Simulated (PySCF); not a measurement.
**C6H9N3 (SMILES CN(C)/C=C/N=C/C#N): density, localisation and related maps**

Input

```
{"job": {"kind": "nmr", "xc": "B3LYP", "basis": "pcSseg-1", "pop": false}, "charge": 0, "multiplicity": 1}
C     -1.987955    -1.443286     0.490841
N     -1.472492    -0.118800     0.186459
C     -2.311134     0.567985    -0.781840
C     -0.143072    -0.204142    -0.285950
C      0.875414     0.368767     0.361111
N      2.141126     0.255572    -0.139186
C      3.122752     0.795763     0.463707
C      4.435910     0.687955    -0.040023
N      5.520815     0.629617    -0.407666
H     -2.037139    -2.095239    -0.394445
H     -2.989000    -1.339170     0.906607
H     -1.345044    -1.910434     1.235083
H     -3.311786     0.669350    -0.364460
H     -1.902957     1.561235    -0.961558
H     -2.379116     0.033714    -1.741588
H      0.048621    -0.756580    -1.208084
H      0.702828     0.924891     1.283961
H      3.032227     1.372803     1.397031
```

Command:

```sh
OMP_NUM_THREADS=1 python ens_run.py task.json out
```

Geometry: GFN2-xTB.

Theory: B3LYP/pcSseg-1, SCF density, gas phase, non-relativistic (PySCF).

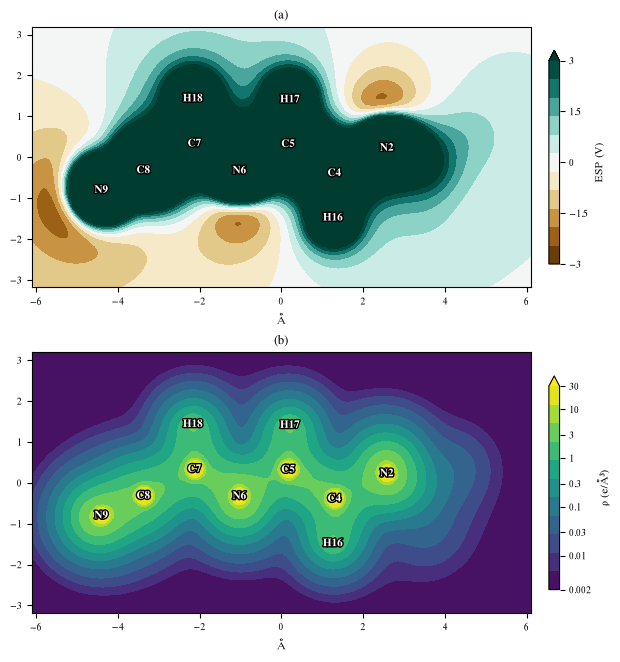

Figure 1. (a) electrostatic potential; (b) electron density on the plane of atoms C5, C4 and H16.

What does the map show?

Answer. The plane passes through N, C and H nuclei. C–N (1.15 Å): the density is about 3.6 e/Å³ at the midpoint. C–C (1.34 Å): ρ at the midpoint is about 2.3 e/Å³. C–H (1.09 Å): ρ is about 2 e/Å³ halfway. C–N (1.27 Å): ρ is about 2.8 e/Å³ halfway. C–C (1.41 Å): the density is about 2 e/Å³ at the midpoint. In this plane, outside the dense part of the molecule, the potential is most negative (−2.1 V) near N9.

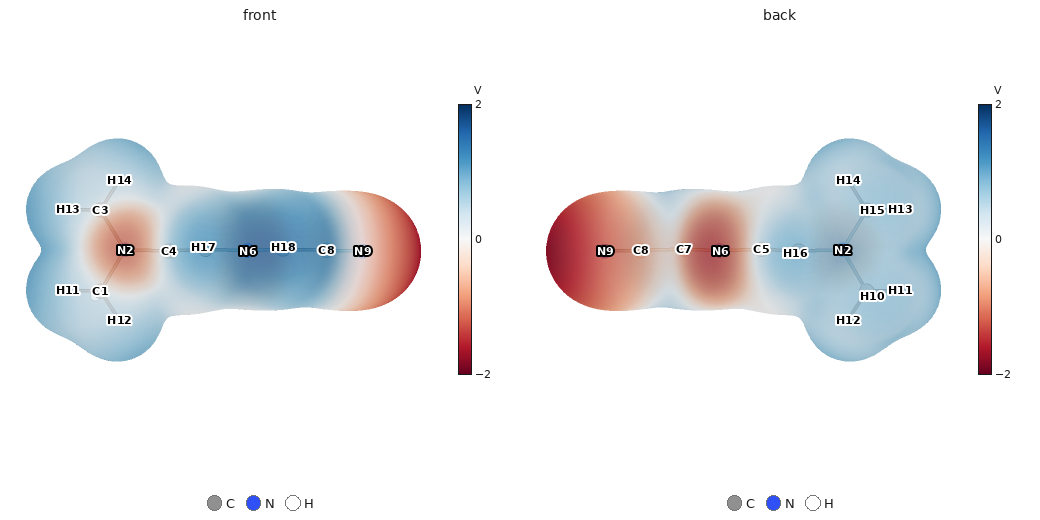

Figure 2. The molecular electrostatic potential painted on the density surface at 0.002 e/bohr³, seen from the front and from behind; the colour scale runs from red (negative) to blue (positive).

Describe the electrostatic potential map.

Answer. The most negative region (about −1.8 V) lies over N9, the most positive (about +1.4 V) over H18. N9 is a likely acceptor of a hydrogen bond.

How polar is the molecule by this calculation?

Answer. Its dipole moment is 5.25 D.

The B3LYP/pcSseg-1 NMR shielding run behind this (18 atoms in its input) took 1.8 min of wall time on one thread of Intel Xeon at 2.5 GHz, with a peak memory of 0.89 GiB. The host was shared with other jobs.
